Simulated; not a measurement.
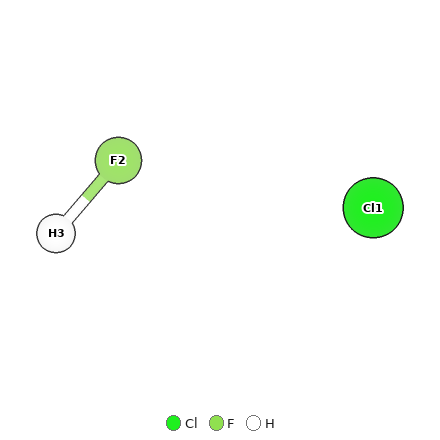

The system is Cl + FH, spin multiplicity 2; the picture shows the reference structure. Coordinates scanned: (1) distance Cl1–F2; (2) distance F2–H3. Nothing is relaxed (the angle Cl1–F2–H3 is fixed at 120 degrees). The grid has 10 × 10 points. At 26 points there is no value. Points are written as (first, second). All energies are given in kcal/mol relative to the lowest grid point. In part of the range the unrestricted reference is strongly spin-contaminated. These are results of an electronic-structure code, UKS PBE-D4/aug-cc-pVTZ, not measurements.

Its coordinates:

```
atom    x (Å)   y (Å)   z (Å)
  Cl  -2.7390  0.0000  0.0000
   F   0.0000  0.0000  0.0000
   H   0.5055  0.8756  0.0000
```

Range: distance Cl1–F2 from 1.296 to 3.296 Å; distance F2–H3 from 0.728 to 2.728 Å.

Q: What will the energy surface look like?

A: The lowest grid point is at (2.739 Å, 1.011 Å). Some other grid points that lie below all their computed neighbours, which need not make them true minima: (1.775 Å, 1.909 Å) (73 kcal/mol higher). The highest grid point, (1.296 Å, 0.728 Å), lies 307 kcal/mol above the lowest.

```tsv
distance F2–H3 ↓, distance Cl1–F2 →	1.296	1.411	1.579	1.775	1.993	2.227	2.477	2.739	3.012	3.296
2.728	153	–	72	–	88	–	115	–	127	–
2.444	153	101	73	73	87	102	112	119	123	126
2.171	155	–	73	–	86	–	–	–	117	–
1.909	158	105	75	73	82	92	99	103	106	107
1.659	164	–	79	–	74	–	81	–	84	–
1.425	175	119	83	67	58	54	53	54	55	55
1.207	193	–	85	–	34	–	23	–	24	–
1.011	217	148	85	40	14	3	0	0	1	1
0.843	253	–	100	–	19	–	4	–	4	–
0.728	307	224	144	89	60	48	44	43	43	44
```

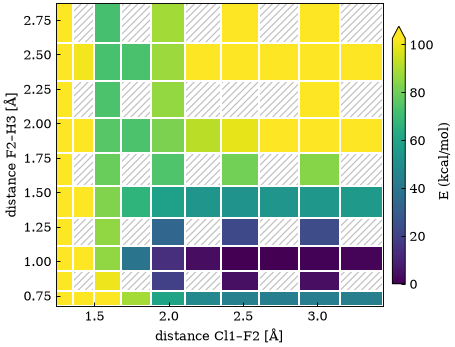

Drawn: one coloured cell a grid point, one colour for all values above the top of the scale, hatched blanks where no value was computed.

Each point was launched as `dft run input.yaml --threads 1 --pin off --max-ram 2560MiB --backend cpu --events-out ev --progress --plain --runs-dir out`. Time for the 74 points that were run: 14 min on 1 thread of Arm Neoverse V2, with other jobs on the host.
